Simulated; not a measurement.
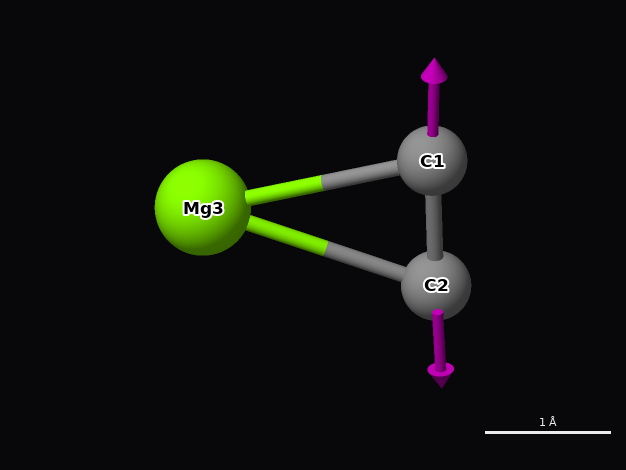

Arrows show the forces on the atoms, 0.1 Å of arrow for 1 eV/Å; forces under a tenth of the largest aren't drawn. Level of theory: ωB97X-V/def2-TZVPP.

> Along which bond is the force strongest?

C1–C2, now 1.189 Å: the forces push its atoms apart, so a first step downhill lengthens it.

List the force components in the frame of the picture (x right, y up, z towards the viewer), in eV/Å.

```csv
atom,Fx,Fy,Fz
C1,0.14,6.13,4.01
C2,0.33,−6.11,−3.92
Mg3,−0.48,−0.02,−0.09
```

Run time: the wB97X-V/def2-TZVPP run behind this (3 atoms in its input) took 1.8 s (wall time) on 4 threads (processor not recorded). The program was a development build.
